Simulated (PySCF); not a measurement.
# C$_{2}$H$_{7}$ClO$_{2}$Si$_{2}$: what the fields show

```xyz
14

C    -1.8522   -0.4920    1.0945
Si   -0.2217   -0.8299    0.2612
C    -0.0337    0.0053   -1.4606
O     0.8312    1.1293   -1.2864
Si    1.7867    1.1181    0.0708
Cl    3.6914    0.4823   -0.3782
O     1.0298    0.0036    1.0355
H    -1.8384   -0.8308    2.1419
H    -2.6689   -1.0210    0.5777
H    -2.0772    0.5859    1.0835
H     0.0769   -2.2906    0.2381
H     0.3926   -0.6844   -2.2116
H    -0.9950    0.3648   -1.8647
H     1.8779    2.4589    0.6761
```

Geometry: PBE0-D3(BJ)/def2-SVP.

Method: wB97X-D/pcSseg-1, SCF density, in a chloroform solvent model, non-relativistic in PySCF.

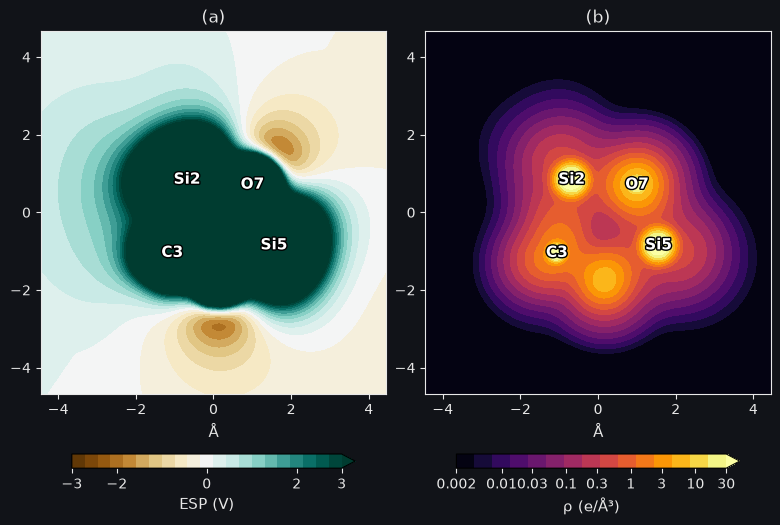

Figure 1. (a) electrostatic potential; (b) total electron density on the plane of atoms C3, Si2 and O7.

**What does the map show?**

- The plane passes through Si, C and O nuclei.
- Si–O (1.66 Å): ρ is about 1.1 e/Å³ halfway.
- C–Si (1.92 Å): ρ is about 0.94 e/Å³ halfway.
- In this plane, outside the dense part of the molecule, the potential is most negative (−1.9 V) near O4, which lies off the plane.

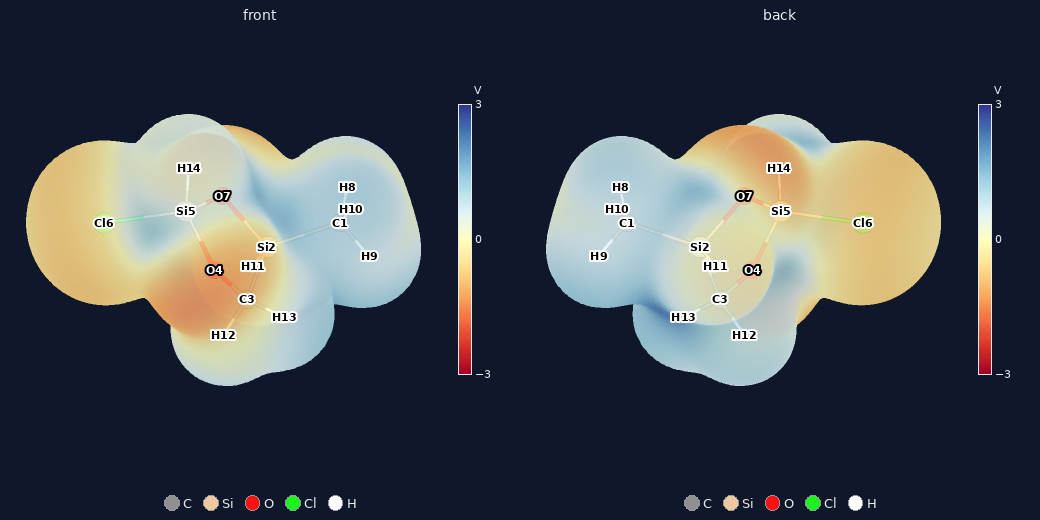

Figure 2. The electrostatic potential painted on the density surface at 0.002 e/bohr³, seen from the front and from behind; the colour scale runs from red (negative) to blue (positive).

**Describe the electrostatic potential map.**

The most negative region (about −1.4 V) lies over O4, the most positive (about +2.2 V) over Si2. O4 is a likely acceptor of a hydrogen bond.

**How polar is the molecule by this calculation?**

Its dipole moment is 3.79 D.

Time and hardware: the wB97X-D/pcSseg-1 NMR shielding run behind this (14 atoms in its input) took 54 s of wall time on one thread of Intel Xeon at 2.7 GHz, with a peak memory of 1.1 GiB. The host was shared with other jobs, which can slow a run.
